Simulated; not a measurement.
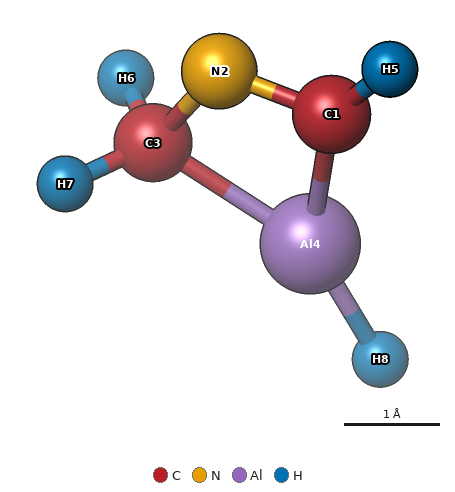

Fig. 1: The structure (ball-and-stick view, seen at a tilt; atoms are numbered from 1 in the order of the input). Sticks mark near contacts. Bond lengths as drawn: Al–C 1.95 to 1.97 Å, Al–H 1.60 Å, C–H 1.09 Å and C–N 1.28 to 1.49 Å.

# Two runs on C2H4AlN

System: C2H4AlN.
Method of run 1: RKS PBE-D4/def2-TZVPP.

The geometry comes from this level: PBE0-D4/def2-TZVP. Text and figures count atoms from 1; the logs count them from 0 in places.

### The input, run 1
```yaml
crystal:
  periodic: [false, false, false]
  atoms:
    - {symbol: C, position_ang: [-1.107887, 0.557715, -0.515618]}
    - {symbol: N, position_ang: [-0.076421, 1.178590, -0.075552]}
    - {symbol: C, position_ang: [0.954454, 0.232951, 0.423156]}
    - {symbol: Al, position_ang: [-0.315454, -1.180265, -0.102279]}
    - {symbol: H, position_ang: [-1.936264, 1.148578, -0.908890]}
    - {symbol: H, position_ang: [1.167031, 0.435738, 1.475893]}
    - {symbol: H, position_ang: [1.890688, 0.381347, -0.120963]}
    - {symbol: H, position_ang: [-0.576147, -2.754654, -0.175737]}
basis:
  gaussian: {orbitals: def2-TZVPP}
hamiltonian: {xc: pbe, dispersion: d4}
```

Command:
```bash
dft run in.yaml --threads 2 --pin off --events-out ev --progress --plain --max-ram 4352MiB
```

Hardware: 2 threads of Arm Neoverse V2, 23 GiB of memory available, shared host.

### Output (run 1)
```
Functional definition: PBE
  parameter kappa = 0.804
  parameter beta = 0.06672455060314922
  exchange = pbe_x(kappa = kappa, mu = beta*pi^2/3)
  correlation = pbe_c(beta = beta)
1020 factors; their error is unknown
mean field evaluation 1: about -10204.1443 eV, gradient 7.2e1 eV
mean field evaluation 2: about -10109.1463 eV, gradient 1.8e2 eV
mean field evaluation 4: about -10216.0462 eV, gradient 2.6e1 eV
mean field evaluation 8: about -10217.4127 eV, gradient 1.1e-1 eV
mean field evaluation 16: about -10217.3984 eV, gradient 1.7e-4 eV
mean field -10217.39841665 eV, -375.4824662105 hartree, gradient 6.3e-5 eV, S^2 0.000000; 0 other end points of the search recorded, 0 dependent functions left out
reference -10217.39846007 eV, -375.4824678063 hartree; 18, 18 occupied and 173, 173 virtual orbitals, 1020 factors
Total energy: -10217.54395790 eV, -375.4878147529 hartree
```

The input of run 2 differs as follows (lines with − go, lines with + come):
```diff
-    - {symbol: C, position_ang: [-1.107887, 0.557715, -0.515618]}
-    - {symbol: N, position_ang: [-0.076421, 1.178590, -0.075552]}
-    - {symbol: C, position_ang: [0.954454, 0.232951, 0.423156]}
-    - {symbol: Al, position_ang: [-0.315454, -1.180265, -0.102279]}
-    - {symbol: H, position_ang: [-1.936264, 1.148578, -0.908890]}
-    - {symbol: H, position_ang: [1.167031, 0.435738, 1.475893]}
-    - {symbol: H, position_ang: [1.890688, 0.381347, -0.120963]}
-    - {symbol: H, position_ang: [-0.576147, -2.754654, -0.175737]}
+    - {symbol: C, position_ang: [-1.111531, 0.564515, -0.500049]}
+    - {symbol: N, position_ang: [-0.058149, 1.176851, -0.101654]}
+    - {symbol: C, position_ang: [0.956071, 0.227258, 0.423026]}
+    - {symbol: Al, position_ang: [-0.329880, -1.177634, -0.084457]}
+    - {symbol: H, position_ang: [-1.934197, 1.159794, -0.898434]}
+    - {symbol: H, position_ang: [1.155532, 0.445458, 1.475274]}
+    - {symbol: H, position_ang: [1.901840, 0.354766, -0.109807]}
+    - {symbol: H, position_ang: [-0.579687, -2.751008, -0.203899]}
```

How does run 2 compare with run 1?

With the same method and basis, run 2 lies 0.01 kcal/mol lower.

### Output (run 2)
```
Functional definition: PBE
  parameter kappa = 0.804
  parameter beta = 0.06672455060314922
  exchange = pbe_x(kappa = kappa, mu = beta*pi^2/3)
  correlation = pbe_c(beta = beta)
1020 factors; their error is unknown
mean field evaluation 1: about -10204.1444 eV, gradient 7.2e1 eV
mean field evaluation 2: about -10109.1711 eV, gradient 1.8e2 eV
mean field evaluation 4: about -10216.0197 eV, gradient 2.6e1 eV
mean field evaluation 8: about -10217.4134 eV, gradient 1.1e-1 eV
mean field evaluation 16: about -10217.3990 eV, gradient 2.2e-4 eV
mean field -10217.39897168 eV, -375.4824866075 hartree, gradient 6.4e-5 eV, S^2 0.000000; 0 other end points of the search recorded, 0 dependent functions left out
reference -10217.39901507 eV, -375.4824882020 hartree; 18, 18 occupied and 173, 173 virtual orbitals, 1020 factors
Total energy: -10217.54451971 eV, -375.4878353991 hartree
```

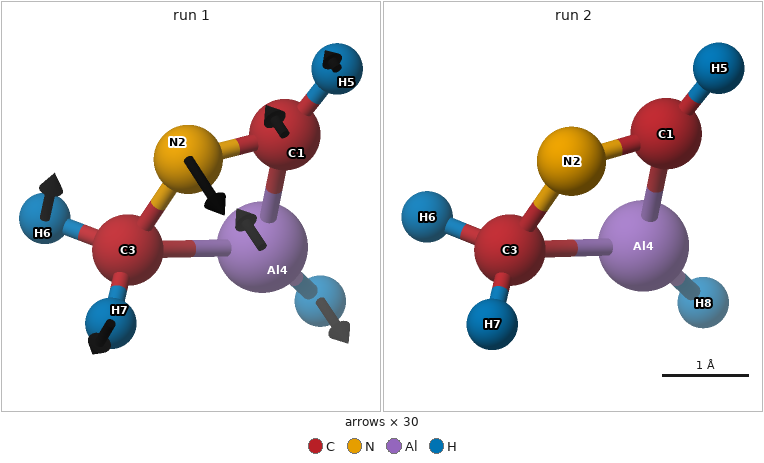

Fig. 2: The two input geometries at one scale (ball-and-stick view, seen at a tilt). The black arrows on the first give the shifts of the atoms after the best rigid fit, magnified 30 times. The largest move after the best rigid fit is that of N2, 0.031 Å. By element the largest moves are N 0.031 Å, H 0.025 Å, Al 0.022 Å, C 0.017 Å.

### The two runs side by side

| quantity | run 1 | run 2 |
| --- | --- | --- |
| outcome | converged | converged |
| total energy (hartree) | −375.487815 | −375.487835 |
| basis functions | 191 | 191 |
| wall time (shared host) | 1.9 s | 1.8 s |
